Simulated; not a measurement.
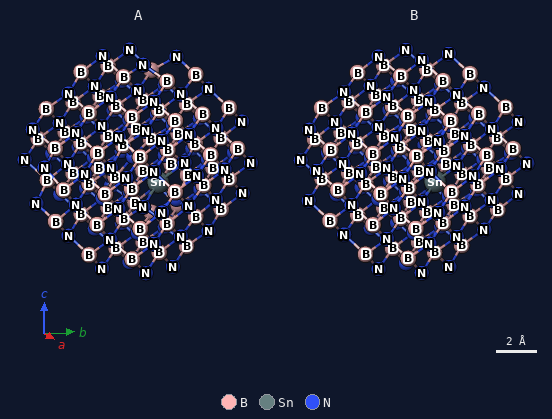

Two geometries of a defect cell of composition B$_{31}$SnN$_{32}$, drawn at one scale. One is the start of a relaxation, the other its converged end. Style: ball-and-stick. Shown: the atoms within 5.8 Å of the atom that moves most (axes of the cell of the calculation (origin shifted)), slightly off an axis.

The calculation used an electronic-structure code, DFT, PBEsol, PAW, plane waves. (plane-wave cutoff 420 eV; k-point mesh 1 × 1 × 1; mesh shifted by (0.25, 0.25, 0.25); collinear spin; atoms relaxed in a fixed cell; force threshold 0.03 eV/Å; at most 80 steps)

Which one is relaxed?

Answer. Structure A is the relaxed one. An N atom moves most: 0.38 Å along [−1 −1 2]. By element the largest moves are N 0.38 Å, B 0.14 Å, Sn 0.09 Å. The cell doesn't change. Near-neighbour distances that change, for instance: N–Sn 1.543 → 1.919 Å, N–Sn 1.525 → 1.892 Å, N–Sn 1.558 → 1.893 Å, N–Sn 1.590 → 1.893 Å. Among the angles between lasting bonds that change: B–N–Sn 110.7° → 94.9°, N–B–N 112.8° → 98.0°, B–N–Sn 108.3° → 94.9°. The energy falls by 18.714 eV per cell of the calculation in 11 geometry steps. The largest force component goes from 21 to 0.028 eV/Å. The run took 30 s on 1 × NVIDIA GB300 Max-Q with 8 threads of Arm Neoverse-V2, peak memory 1.7 GiB.

Limits of the set-up: the periodic images lie only 7.2 Å apart, so the values are limited by the cell's size.
